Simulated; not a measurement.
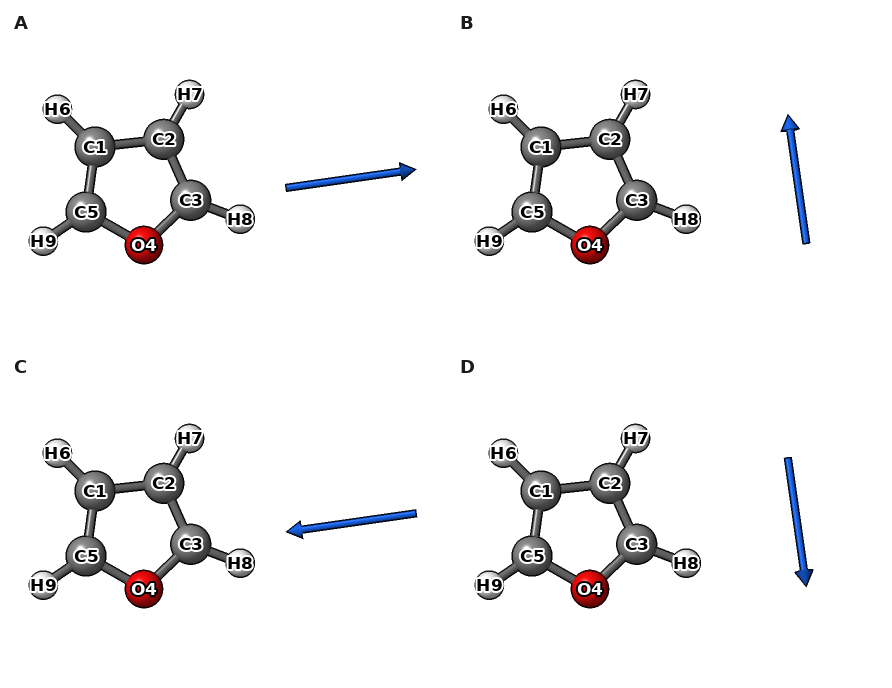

The same molecule four times, each with an arrow. The geometry was computed by an optimisation with PBE0-D4/def2-TZVP. No frequency run is at hand to confirm it as a minimum. Method: RKS PBE0-D4/def2-TZVP.

### Which arrow points along the dipole moment, from the negative to the positive end?

B. The dipole moment is 0.57 D; it points from the side of O4 to the side of H6, H7 (the outermost atoms at the two ends).

Run time: the PBE0-D4/def2-TZVP relaxation behind this (9 atoms in its input) took 5.5 s of wall time on one NVIDIA H100 GPU, with 4 threads (processor not recorded). The GPU was shared with other jobs. The program was a development build.
